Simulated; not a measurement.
# Single-point calculation, with input and output: Na$_{3}$C

The run: single-point calculation of Na$_{3}$C (8 atoms in the cell). Method and program: DFT, PBE, plane waves, PAW, spin-polarised.

The structure was made by swapping elements on the sites of another compound; it need not be a known phase. Figures and captions count atoms from 1; the log counts them from 0 in places.

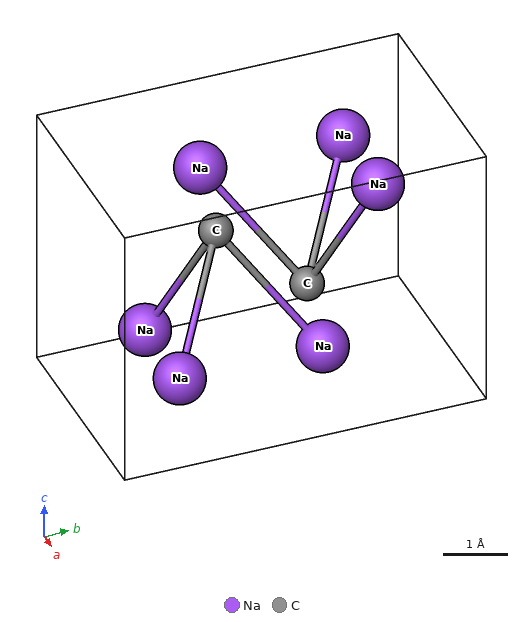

*The structure as given in the input (ball-and-stick view of the cell of the calculation, seen slightly off an axis).*

Near neighbours in the crystal (not all of them lie inside the picture): Na has 2 C at 2.60 Å; C has 6 Na at 2.60 Å.

### Input file
```yaml
crystal:
  lattice:
    - [7.4671444656, 0.0, 0.0]
    - [-3.7335722328, 6.4667368009, 0.0]
    - [0.0, 0.0, 3.9298687276]
  atoms:
    - { symbol: Na, position: [0.7984284623, 0.5968569247, 0.25] }
    - { symbol: Na, position: [0.2015715377, 0.7984284623, 0.75] }
    - { symbol: Na, position: [0.4031430753, 0.2015715377, 0.25] }
    - { symbol: Na, position: [0.2015715377, 0.4031430753, 0.75] }
    - { symbol: Na, position: [0.7984284623, 0.2015715377, 0.25] }
    - { symbol: Na, position: [0.5968569247, 0.7984284623, 0.75] }
    - { symbol: C, position: [0.3333333333, 0.6666666667, 0.25], spin: 1.03 }
    - { symbol: C, position: [0.6666666667, 0.3333333333, 0.75], spin: 1.03 }
basis:
  ecutwfc: 420
kpoints:
  mp_grid: { grid: [6, 6, 10] }
hamiltonian:
  xc: pbe
scf:
  occupations: { method: tetrahedron }
output:
  forces: true
  eigenvalues: true
  stress: true
magnetization:
  spin_polarized: true
```

Machine: 1 thread of Arm Neoverse V2, 112 GiB of memory available, shared host.

Run as:
```bash
dft run input.yaml --threads 1 --pin off --max-ram 2560MiB --backend cpu --events-out ev --progress --plain --runs-dir out
```

### The program's output
```
Warning: output.forces, output.stress, relax.cell or npt_langevin: where a Kohn–Sham band that disperses or a degenerate level is filled in part under the method tetrahedron, the forces or the stress that this run publishes need not agree with its energy (scf.occupations.method in the input reference, under Limitations); prefer a smearing scheme for the forces or the stress
Engine: dft, aarch64-unknown-linux-gnu
Pseudopotentials: kind: paw
Pseudopotential: Na, paw, valence charge 9, recommended cutoff 420 eV (normal), Na.paw
Pseudopotential: C, paw, valence charge 4, recommended cutoff 420 eV (normal), C.paw
Functional definition: PBE
  parameter kappa = 0.804
  parameter beta = 0.06672455060314922
  exchange = pbe_x(kappa = kappa, mu = beta*pi^2/3)
  correlation = pbe_c(beta = beta)
Crystal: 8 atoms, lattice volume = 189.766 Å³
Basis set: ecut = 420 eV, 3745 PW (Γ), exchange–correlation on 100×100×54 points (8 copies of the dense FFT grid, shifted against one another)
Bands: 41, of which v1, the nominal top of the filled ones, is band 31 counted from 1 (30 counted from 0)
Symmetry: 24 space group operations
Space group: P63/mmc (ITA 194), of the structure as read, at distance tolerance 5.7e-5 Å
Magnetic group: BNS 194.263 (UNI 1493), of the structure as read, at distance tolerance 5.7e-5 Å
k-points: 42 of 360
Non-local potential: Na, projectors of the file, l = 0: 3, l = 1: 2, l = 2: 1
Non-local potential: C, projectors of the file, l = 0: 2, l = 1: 2, l = 2: 1
PAW form: soft (Blöchl's): semilocal exchange-correlation on the pseudo side does not see the compensation charge
PAW one-centre angular grid: Na, 110 points (default); XC on 64 Gauss nodes
PAW one-centre angular grid: C, 110 points (default); XC on 64 Gauss nodes
Initial density: superposition of atomic densities (chi_scale 0.1, normalization cell, long waves kept (reshape's long-wave potential 0.15 eV rms))
Starting moments: Σ|m| = 2.06 μB on 2 of 8 sites
Initial wavefunctions: pseudopotential atomic-orbital guess
Functional: x = pbe(κ = 0.804, μ = 0.2195149727645171), c = pbe(β = 0.06672455060314922)
SCF iter   1: F=—  HF=-9412.486159 eV  |F-HF|=—  |Δ(HF+E_count)|=         —  Δρ=1.38e-2 (↑1.38e-2 ↓1.02e-2)  dr2=2.52e0  dr2_m=1.97e-2  M=2.200 μB ∫|m|=2.538 μB  β_m=1.00  ethr=3.10e-3  ⟨swp⟩=7.1  Hψ=12928  notcnv=0
preconditioner: auto → Kerker (q_TF=auto, 2.264 Å⁻¹)  [metal: no gap  n_scr=32 (ndim 8)  ℏωp=10.1 eV  f_vac=0.000]
spin=Collinear: Kerker preconditioning applied to the charge; magnetization (m = ρ↑ − ρ↓) channel mixes plain (no charge-response kernel on spin).
SCF iter   2: F=—  HF=-9412.287454 eV  |F-HF|=—  |Δ(HF+E_count)|=   1.99e-1  Δρ=9.46e-3 (↑9.46e-3 ↓7.17e-3)  dr2=1.37e0  dr2_m=6.84e-3  M=2.261 μB ∫|m|=2.702 μB  β_m=1.00  ethr=3.10e-3  ⟨swp⟩=1.1  Hψ=4131  notcnv=0  defer=125
SCF iter   3: F=—  HF=-9412.103974 eV  |F-HF|=—  |Δ(HF+E_count)|=   1.83e-1  Δρ=5.09e-3 (↑3.76e-3 ↓5.09e-3)  dr2=1.50e-1  dr2_m=1.22e-2  M=2.623 μB ∫|m|=2.944 μB  β_m=1.00  ethr=2.20e-3  ⟨swp⟩=2.4  Hψ=4470  notcnv=0  defer=235
SCF iter   4: F=—  HF=-9412.108244 eV  |F-HF|=—  |Δ(HF+E_count)|=   4.27e-3  Δρ=2.51e-3 (↑2.49e-3 ↓2.51e-3)  dr2=1.85e-2  dr2_m=7.88e-3  M=2.859 μB ∫|m|=3.126 μB  β_m=1.00  ethr=2.41e-4  ⟨swp⟩=2.1  Hψ=4861  notcnv=0  defer=310
SCF iter   5: F=—  HF=-9412.126792 eV  |F-HF|=—  |Δ(HF+E_count)|=   1.85e-2  Δρ=1.86e-3 (↑1.86e-3 ↓1.56e-3)  dr2=5.33e-3  dr2_m=2.72e-3  M=2.985 μB ∫|m|=3.245 μB  β_m=1.00  ethr=2.98e-5  ⟨swp⟩=2.2  Hψ=4221  notcnv=0  defer=317
SCF iter   6: F=—  HF=-9412.136788 eV  |F-HF|=—  |Δ(HF+E_count)|=   1.00e-2  Δρ=6.29e-4 (↑6.29e-4 ↓6.07e-4)  dr2=9.58e-4  dr2_m=4.81e-4  M=3.036 μB ∫|m|=3.302 μB  β_m=0.30  ethr=8.60e-6  ⟨swp⟩=2.7  Hψ=4701  notcnv=0  defer=317
Mixer restart at iter 6: flushing history
spin-set hold released at iteration 6 (site moments contracting): the magnetisation degrees of freedom join the quasi-Newton model from the next iteration; the mixer history was flushed
SCF iter   7: F=—  HF=-9412.140754 eV  |F-HF|=—  |Δ(HF+E_count)|=   3.97e-3  Δρ=5.69e-4 (↑5.69e-4 ↓4.94e-4)  dr2=6.74e-4  dr2_m=3.81e-4  M=3.045 μB ∫|m|=3.314 μB  β_m=0.65  ethr=1.55e-6  ⟨swp⟩=2.0  Hψ=4185  notcnv=0  defer=317
SCF iter   8: F=—  HF=-9412.146021 eV  |F-HF|=—  |Δ(HF+E_count)|=   5.27e-3  Δρ=2.17e-4 (↑2.17e-4 ↓1.97e-4)  dr2=2.77e-4  dr2_m=5.90e-5  M=3.082 μB ∫|m|=3.358 μB  β_m=0.82  ethr=1.09e-6  ⟨swp⟩=3.5  Hψ=5402  notcnv=0  defer=317
SCF iter   9: F=—  HF=-9412.146257 eV  |F-HF|=—  |Δ(HF+E_count)|=   2.36e-4  Δρ=1.41e-4 (↑1.41e-4 ↓8.15e-5)  dr2=1.55e-4  dr2_m=1.49e-5  M=3.089 μB ∫|m|=3.367 μB  β_m=0.91  ethr=4.46e-7  ⟨swp⟩=2.2  Hψ=4114  notcnv=0  defer=314
SCF iter  10: F=—  HF=-9412.146372 eV  |F-HF|=—  |Δ(HF+E_count)|=   1.15e-4  Δρ=5.75e-5 (↑5.75e-5 ↓3.64e-5)  dr2=3.27e-5  dr2_m=2.64e-6  M=3.096 μB ∫|m|=3.378 μB  β_m=0.96  ethr=2.50e-7  ⟨swp⟩=2.8  Hψ=4428  notcnv=0  defer=314
SCF iter  11: F=—  HF=-9412.146334 eV  |F-HF|=—  |Δ(HF+E_count)|=   3.82e-5  Δρ=2.49e-5 (↑1.72e-5 ↓2.49e-5)  dr2=1.25e-6  dr2_m=4.65e-7  M=3.093 μB ∫|m|=3.374 μB  β_m=0.91  ethr=5.27e-8  ⟨swp⟩=2.2  Hψ=4221  notcnv=0  defer=312
SCF iter  12: F=—  HF=-9412.146313 eV  |F-HF|=—  |Δ(HF+E_count)|=   2.09e-5  Δρ=6.29e-6 (↑6.28e-6 ↓6.29e-6)  dr2=1.41e-7  dr2_m=3.98e-8  M=3.091 μB ∫|m|=3.372 μB  β_m=0.95  ethr=2.02e-9  ⟨swp⟩=3.1  Hψ=6640  notcnv=0  defer=312
iter 13 did not close the SCF: its close was put off for a magnetic moment that had not settled (scf_convergence_deferred on its scf_iter line)
SCF iter  13: F=-9412.146307 eV  HF=-9412.146307 eV  |F-HF|=4.33e-8  |Δ(HF+E_count)|=   5.48e-6  Δρ=2.72e-6 (↑2.71e-6 ↓2.72e-6)  dr2=4.19e-8  dr2_m=7.44e-9  M=3.091 μB ∫|m|=3.372 μB  β_m=0.98  ethr=1.61e-10  ⟨swp⟩=7.9  Hψ=13225  notcnv=0
iter 14 met the thresholds in force, and the SCF goes on: an eigenvalue changes by 83.33 meV, over its tolerance of 10.00 meV (output.eigenvalues, Limitations)
SCF iter  14: F=-9412.146304 eV  HF=-9412.146304 eV  |F-HF|=2.36e-9  |Δ(HF+E_count)|=   3.57e-6  Δρ=9.37e-7 (↑7.58e-7 ↓9.37e-7)  dr2=6.26e-9  dr2_m=7.34e-10  M=3.090 μB ∫|m|=3.372 μB  β_m=0.99  ethr=6.76e-11  ⟨swp⟩=2.0  Hψ=10147  notcnv=0
SCF iter  15: F=-9412.146302 eV  HF=-9412.146302 eV  |F-HF|=1.02e-10  |Δ(HF+E_count)|=   1.29e-6  Δρ=1.22e-7 (↑1.22e-7 ↓1.22e-7)  dr2=9.72e-11  dr2_m=1.40e-11  M=3.090 μB ∫|m|=3.372 μB  ethr=1.01e-11  ⟨swp⟩=1.0  Hψ=8292  notcnv=0
SCF 1 converged in 15 iterations: F = -9412.146302 eV  dr2 = 9.72e-11
  greatest PAW one-centre occupation: 0.999 electrons in one spin orbital (limit 2), on the Na atom at site 3 (counted from 0), in its partial waves of l = 0
```

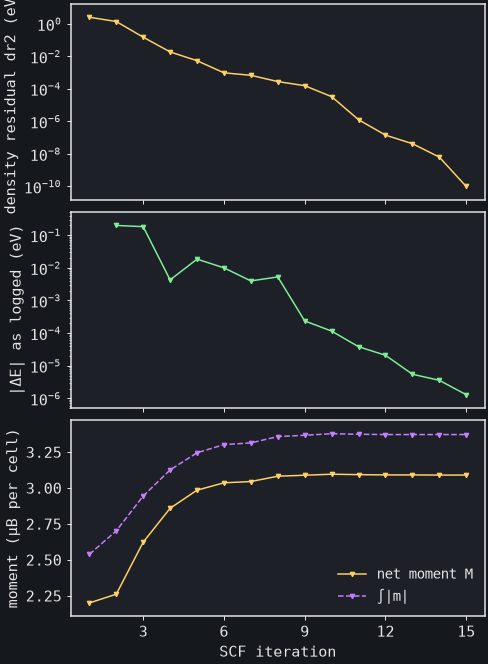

*Convergence of the self-consistent field: density residual dr2, size of the energy change and magnetic moment against the SCF iteration.*

The residual falls at every step. The net moment goes from 2.2 to 3.1 μB per cell.

```
this state was not tested for a lower state beside it, because cold or Methfessel-Paxton smearing, or corrected tetrahedra, fill the levels in a way that the test cannot read (fill_not_monotonic; see scf.lower_state_search)
SCF converged after 15 iterations
an eigenvalue changed by more than its tolerance at an iteration that met the thresholds in force, so the SCF went on 1 time: the last check found none over its tolerance
Magnetization: 3.0904 μB (32.5452 up, 29.4548 down)
Absolute magnetization: 3.3740 μB (∫|ρ↑−ρ↓|, with the PAW one-centre terms)
Spin contamination: 0.1279 ħ² per cell (⟨S²⟩ above its minimum at these occupations)
Per-site moments (μB) at R_I (Å): [(0.008896825338282493, 1.0729007145045024), (0.0088968253382826, 1.0729007145045024), (0.00889682533828221, 1.0729007145045022), (0.008896825338282293, 1.0729007145045024), (0.008896825338282531, 1.0729007145045026), (0.008896825338282262, 1.0729007145045022), (1.1602573104937883, 1.0729007145045022), (1.1602573104937886, 1.0729007145045022)]
Free energy (F): -9412.146302 eV
Harris-Foulkes:  -9412.146302 eV  (|F-HF|=1.02e-10)
Internal energy: -9412.145999 eV  (E = F + TS)
E sigma→0 (E₀):  -9412.146302 eV
Entropy (-TS):   -0.000304 eV (-0.038 meV/atom)
Fermi energy:    2.753598 eV
--- Per-component energies (eV) ---
  E_band       = -1377.543565
  E_kinetic    = 883.780383
  E_local      = -8618.036303  (includes V_loc(G=0)·N_el)
  E_nonlocal   = 747.006736
  E_hartree    = 3135.163225
  E_xc         = -324.304824
  E_vxc        = -411.960418  (∫ρ·V_xc dr)
  E_paw        = -1774.558879  (= ΣΔE_a)
  E_vpaw       = -248.660215  (= ΣTr[D̂ρ^β])
  E_aug_tail   = -0.000108  (compensation charges beyond the density's cutoff)
  E_ewald      = -3461.196227
  E_smearing   = -0.000304  (= −TS)
  E_closure    = 0.000000  (closes the sum)
  Σ components = -9412.146302   (vs F -9412.146302, Δ=0.00e0)
--- Forces (eV/Å), atoms counted from 1 ---
  atom   1  Na     0.00000000    -0.00359196     0.00000000
  atom   2  Na     0.00311073    -0.00179598     0.00000000
  atom   3  Na     0.00311073     0.00179598    -0.00000000
  atom   4  Na    -0.00000000     0.00359196    -0.00000000
  atom   5  Na    -0.00311073     0.00179598    -0.00000000
  atom   6  Na    -0.00311073    -0.00179598     0.00000000
  atom   7  C      0.00000000     0.00000000    -0.00000000
  atom   8  C      0.00000000    -0.00000000     0.00000000
  max |Σ_I F_I| component: 5.03e-17 eV/Å
--- Stress (GPa, compression-positive) ---
       -0.011344       0.000000      -0.000000
        0.000000      -0.011344      -0.000000
       -0.000000      -0.000000       0.060348
  P = ⅓ Tr σ = 0.0126 GPa (0.126 kbar)
--- Band table (eV; the first three rows and the last of 84) ---
  k-point 0 ↑: bands = ["-49.6334", "-49.6254", "-49.6214", "-49.6214", "-49.6175", "-49.6175", "-21.6458", "-21.6133", "-21.6077", "-21.6077", "-21.5941", "-21.5941", "-21.5750", "-21.5415", "-21.5136", "-21.5136", "-21.5131", "-21.5130", "-21.5130", "-21.5057", "-21.5057", "-21.4999", "-21.4935", "-21.4935", "-6.5730", "-6.3227", "0.8164", "0.8164", "1.1280", "1.4791", "1.4791", "2.1655", "2.3203", "4.5929", "4.5929", "5.4798", "6.7664", "6.7664", "8.1472", "9.7362", "9.7362"]
  k-point 1 ↑: bands = ["-49.6332", "-49.6256", "-49.6213", "-49.6213", "-49.6176", "-49.6176", "-21.6448", "-21.6144", "-21.6078", "-21.6078", "-21.5946", "-21.5946", "-21.5734", "-21.5415", "-21.5149", "-21.5149", "-21.5145", "-21.5116", "-21.5116", "-21.5066", "-21.5066", "-21.5024", "-21.4940", "-21.4940", "-6.5408", "-6.3015", "0.8710", "0.8710", "1.1534", "1.5208", "1.5208", "1.9733", "2.2004", "4.6411", "4.6411", "5.6417", "6.7681", "6.7681", "8.0322", "9.0126", "9.6274"]
  k-point 2 ↑: bands = ["-49.6326", "-49.6261", "-49.6209", "-49.6209", "-49.6178", "-49.6178", "-21.6421", "-21.6173", "-21.6080", "-21.6080", "-21.5964", "-21.5964", "-21.5688", "-21.5412", "-21.5187", "-21.5156", "-21.5156", "-21.5102", "-21.5102", "-21.5091", "-21.5085", "-21.5085", "-21.4957", "-21.4957", "-6.4524", "-6.2459", "1.0260", "1.0260", "1.1127", "1.5220", "1.6269", "1.6269", "2.0845", "4.7898", "4.7898", "6.0517", "6.7682", "6.7682", "6.9315", "9.0897", "9.0897"]
  k-point 41 ↓: bands = ["-49.6239", "-49.6239", "-49.6140", "-49.6140", "-49.6140", "-49.6140", "-21.6183", "-21.6183", "-21.6079", "-21.6079", "-21.5999", "-21.5999", "-21.5621", "-21.5621", "-21.5300", "-21.5300", "-21.5261", "-21.5261", "-21.4943", "-21.4943", "-21.4910", "-21.4910", "-21.4880", "-21.4880", "-4.3887", "-4.3887", "1.5115", "1.5115", "2.4757", "2.4757", "3.1502", "3.1502", "4.5343", "4.5343", "5.1594", "5.1594", "6.9423", "6.9423", "7.7938", "7.7938", "8.1185"]
```

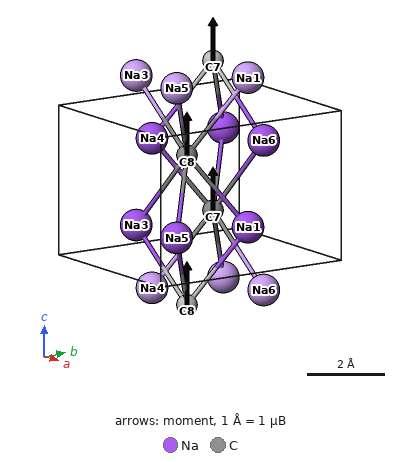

*Magnetic moments of the sites as black arrows (ball-and-stick view of the cell of the calculation, seen slightly off an axis; neighbours outside the cell are drawn fainter; atoms are numbered from 1 in the order of the input); small moments hardly show. The run is collinear, so the axis drawn is arbitrary.*

Site moments: C7, C8 (1.16 μB). They are counted near the atoms and needn't add up to the moment of the cell.

### Summary

```tsv
quantity	value
outcome	converged
space group (tolerance 0.01 Å)	P6₃/mmc (194)
electrons treated	62
free energy	−9412.1463 eV
Fermi energy	2.754 eV
gap on the k-point mesh	none (metallic)
net moment of the cell	3.09 μB
integrated absolute moment	3.37 μB
pressure	0.01 GPa
largest force (length of the vector)	0.004 eV/Å
wall time	46 s
peak memory	0.69 GiB
```

### Remarks

Settings chosen away from the usual ones: scf.occupations.width removed; scf.occupations.method set to tetrahedron (from gaussian). The program warns: the state was not tested for a lower one; forces and stress from tetrahedron occupations may miss the slope of the energy.
